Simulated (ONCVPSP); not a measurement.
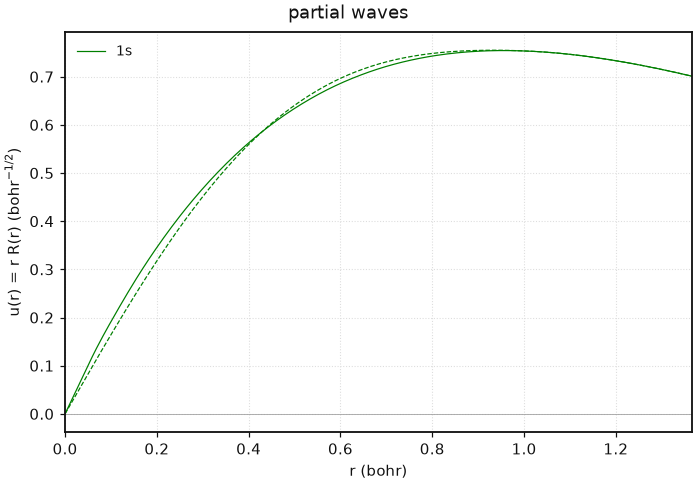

All-electron valence functions (solid) with their pseudo partners (dashed). Reference configuration 1s0.5.

- Matching radii: 1s at 1.05 bohr. The curves merge smoothly, so the plot gives these only roughly.
- Nodes of the pseudo-waves: 1s has no node.

## Pseudopotential generation, with input and output: H

System: hydrogen (H, Z = 1), core none, reference valence 1s0.5 (an ion of charge +0.5), valence charge 1.
Method: ONCV potential, PBEsol, non-relativistic, made with ONCVPSP 4.0.1.

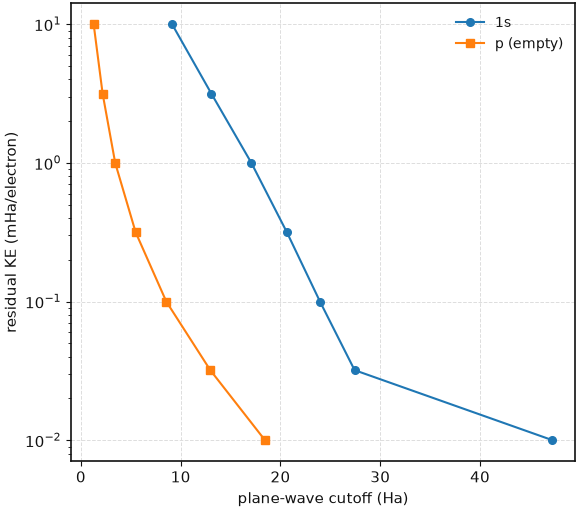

Residual kinetic energy of the pseudo-waves (the first of each channel, and further valence shells) beyond the plane-wave cutoff, as the generator prints it.

- Hardest wave at 1 mHa per electron: 1s, with rc = 1.05 bohr and qcut = 7.5 1/bohr. The optimisation minimises, but can't always remove, the kinetic energy above qcut²/2 = 28.1 Ha, and a larger rc would as a rule soften the wave at some cost in transferability.
- Cutoffs for the occupied states: 17 Ha for 1 mHa and 24 Ha for 0.1 mHa per electron. The first is set by 1s.
- Cutoffs for 1 mHa per electron: 1s: 17 Ha; p (empty): 3.4 Ha.

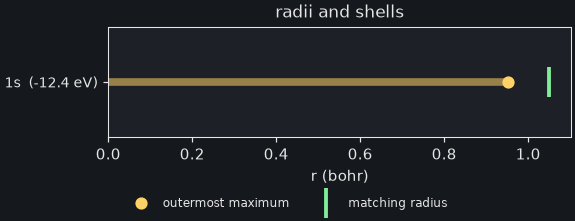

Outer shells of the all-electron reference atom: each bar runs from the outermost node (or the nucleus) to the outermost maximum of u(r); the tick is the radius chosen for the pseudo-wave. Shells without a tick have no pseudo-wave of their own. Levels, nodes and maxima are from ld1.x, non-relativistic.

- Radii against the shells: 1s: 1.05 bohr, outside the maximum.

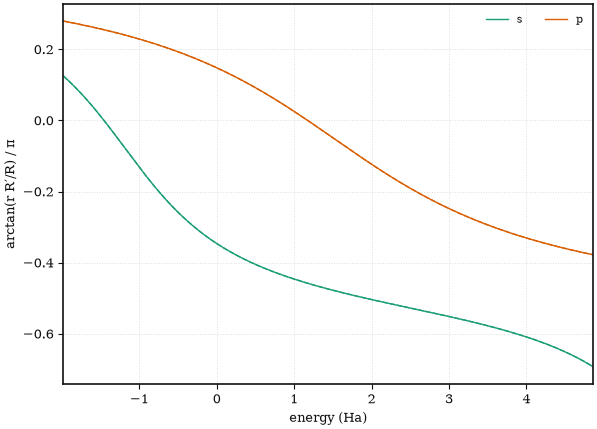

Unwrapped phase arctan(r R′/R) in units of π against energy, all-electron (solid) and pseudo (dashed); the pseudo phase is matched to the all-electron one at the reference energy. Here R(r) is the radial function. Not drawn: d: not judged; f: not judged.

- Range over which the phases agree within 0.05 rad: s: over the whole range drawn; p: over the whole range drawn.
- Ghost states: the plot shows none: the two phases stay within 0.01 rad of each other in all channels drawn. The separate test gives: no bound ghost flagged; no localised positive-energy state flagged.

These pictures come from the run below.

## Input file
```
# ATOM AND REFERENCE CONFIGURATION
# atsym  z   nc   nv     iexc    psfile
  H 1.00    0    1  -116133      upf
#
#   n    l    f
    1    0    0.50
#
# PSEUDOPOTENTIAL AND OPTIMIZATION
# lmax
    1
#
#   l,   rc,      ep,       ncon, nbas, qcut
    0    1.05    0.00    3    6    7.50
    1    0.90    0.02    4    8    9.10
#
# LOCAL POTENTIAL
# lloc, lpopt,  rc(5),   dvloc0
    4    5    0.90    2.00
#
# VANDERBILT-KLEINMAN-BYLANDER PROJECTORs
# l, nproj, debl
    0    2    3.10
    1    2    1.65
#
# MODEL CORE CHARGE
# icmod, fcfact, rcfact
    0    0.00    0.00
#
# LOG DERIVATIVE ANALYSIS
# epsh1, epsh2, depsh
   -2.00    5.00    0.02
#
# OUTPUT GRID
# rlmax, drl
    6.00    0.01
#
# TEST CONFIGURATIONS
# ncnf
    1
# nvcnf
#   n    l    f
    1
    1    0    1.00
#
```

The log's header says scalar-relativistic, as this program prints it for non-relativistic runs too.

Command:
```bash
oncvpspnr.x < H.dat > H.out
```

## Log (extracts)
```
ONCVPSP  (Optimized Norm-Conservinng Vanderbilt PSeudopotential)
scalar-relativistic version 4.0.1

#   n    l    f        energy (Ha)
    1    0    0.50    -4.5653849E-01

Reference configufation results
  iterations    13
  all-electron total energy (Ha)   -2.78735281D-01

Begin loop to  construct optimized pseudo wave functions
and semi-local pseudopoentials for all angular momenta

   Wellstate for l =  0  n =  3
     eigenvalue =   2.6435
     asymptotic potential =   3.1435
     half-point radius =  2.6623

Calculating optimized projector #   1

 for l=   0

    Fraction of norm inside rc  0.378174
    Optimizing pswf for qcut=   7.49 a_B^-1,  ecut=  28.02 Ha
    Residual kinetic energy error=  2.65D-05 Ha

    Energy error per electron        Cutoff
         Ha          eV             Ha
         0.01000     0.27211        9.14
         0.00100     0.02721       17.08
         0.00010     0.00272       23.96
         0.00001     0.00027       47.26

Calculating optimized projector #   2

 for l=   0

    Fraction of norm inside rc  0.085050
    Optimizing pswf for qcut=   7.49 a_B^-1,  ecut=  28.02 Ha
    Residual kinetic energy error=  1.12D-04 Ha

    Energy error per electron        Cutoff
         Ha          eV             Ha
         0.01000     0.27211       11.52
         0.00100     0.02721       20.81
         0.00010     0.00272       28.55
         0.00001     0.00027       58.45

   Wellstate for l =  1  n =  2
     eigenvalue =   0.0200
     asymptotic potential =   0.5200
     half-point radius =  6.9672

   Wellstate for l =  1  n =  3
     eigenvalue =   1.6700
     asymptotic potential =   2.1700
     half-point radius =  2.8819

Calculating optimized projector #   1

 for l=   1

    Fraction of norm inside rc  0.006770
    Optimizing pswf for qcut=   9.12 a_B^-1,  ecut=  41.57 Ha
    Residual kinetic energy error=  1.22D-07 Ha

    Energy error per electron        Cutoff
         Ha          eV             Ha
         0.01000     0.27211        1.28
         0.00100     0.02721        3.43
         0.00010     0.00272        8.56
         0.00001     0.00027       18.45

Calculating optimized projector #   2

 for l=   1

    Fraction of norm inside rc  0.055284
    Optimizing pswf for qcut=   9.12 a_B^-1,  ecut=  41.57 Ha
    Residual kinetic energy error=  1.85D-06 Ha

    Energy error per electron        Cutoff
         Ha          eV             Ha
         0.01000     0.27211        5.27
         0.00100     0.02721       10.16
         0.00010     0.00272       21.02
         0.00001     0.00027       33.20

Construct Vanderbilt / Kleinmman-Bylander projectors

B matrix Hermiticity error, ll=   0
   1   2   -1.4246E-10

  Orthonormal projector coefficients -3.1897E+00 -9.2377E-01

B matrix Hermiticity error, ll=   1
   1   2   -1.4620E-10

  Orthonormal projector coefficients -2.4501E+00 -7.8631E-01

Pseudoatom total energy   -0.278645

Diagnostic tests using Vanderbilt-Kleinman-Bylander pseudopotentials
  1 or more projectors used as specified by nproj input data

   l    rcore       rmatch      e in        delta e   norm test  slope test

   0   1.0519859   1.0839265  -0.4565385  -0.0000111   0.9999906   0.9997994
   0   1.0519859   1.0839265   2.6434615   0.0000001   1.0000021   1.0000021

   1   0.9004558   0.9277956   0.0200000  -0.0000000   1.0000000   1.0000000
   1   0.9004558   0.9277956   1.6700000  -0.0000000   1.0000000   1.0000000

 Testing for bound ghosts
   n   l    E NL Schr. Eq   E Basis Diag.   E Cutoff

   1   0       -0.456550       -0.403190    112.99

   2   1       -0.058200        0.739748    368.91

 Testing for highly-localized positive-energy ghosts
       l    <radius>/rc     E Basis Diag.   E Cutoff

Test configuration 0

   n   l     f        eae           eps        diff
   1   0  0.5000   -0.45653849   -0.45654960   -1.11D-05

    Total energies and differences
      AE_ref= -2.78735281D-01  AE_tst= -2.78735281D-01  dif=  0.00D+00
      PS_ref= -2.78644611D-01  PS_tst= -2.78644611D-01  dif=  5.55D-17
      PSP excitation error= -5.55D-17

Test configuration 1

   n   l     f        eae           eps        diff
   1   0  1.0000   -0.23269433   -0.23282312   -1.29D-04

    Total energies and differences
      AE_ref= -2.78735281D-01  AE_tst= -4.49892581D-01  dif= -1.71D-01
      PS_ref= -2.78644611D-01  PS_tst= -4.49849116D-01  dif= -1.71D-01
      PSP excitation error=  4.72D-05
```

## Key numbers

- outcome: generated
- cutoffs needed: 17 Ha and 24 Ha (the cutoffs at which the residual kinetic energy of the hardest occupied pseudo-wave falls to 1 and 0.1 mHa per electron)
- ghost test: no bound ghost flagged; no localised positive-energy state flagged
- range over which the phases arctan(r R′/R) at the test radius agree within 0.05 rad (a looser test near the poles than one of phase shifts): s: over the whole range computed; p: over the whole range computed; d: not judged, local potential alone; f: not judged, local potential alone
- hardware: 1 CPU thread, shared host
- wall time: 1.5 s
